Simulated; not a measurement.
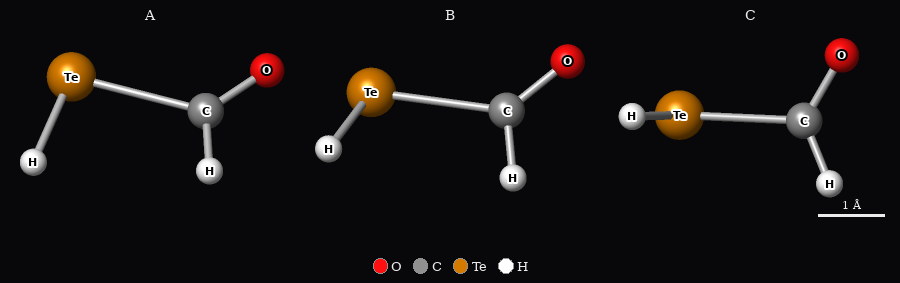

3 geometries from one relaxation of CH₂OTe, in shuffled order. A ball-and-stick model, seen face on.

The run prepares an end point of a later path (torsion) calculation, from a guessed geometry.

Computed with RKS B3LYP-D4/def2-SVP. Settings: no spin polarisation; force threshold 0.015 eV/Å; at most 40 steps.

Q: Put them in the order of the run, from the start to the converged end.

A: C, B, A. They are steps 0, 7, 12, at +13.5 kcal/mol, +4.56 kcal/mol relative to the last. Over 9 accepted moves (12 points after the start) the energy falls by 13.5 kcal/mol. Largest force component: 2.2 eV/Å at the start, 0.014 eV/Å at the end. The line search rejected the trial steps at points 2, 3, 9 of the run. The atom that moves furthest after the best rigid fit is an H atom (0.79 Å). Largest moves by element: H 0.79 Å, O 0.70 Å, Te 0.70 Å, C 0.15 Å. Near-neighbour distances that change, for instance: C–Te 2.090 → 2.190 Å, C–H 1.058 → 1.119 Å, H–Te 1.725 → 1.673 Å, C–O 1.179 → 1.191 Å. Bond angles that change, for instance: O–C–Te 119.0° → 123.5°, Te–C–H 116.0° → 112.2°. Groups turn about C–Te by about 90°. Cost: 29 s on 1 thread of Arm Neoverse V2, on a shared host, peak memory 0.13 GiB.
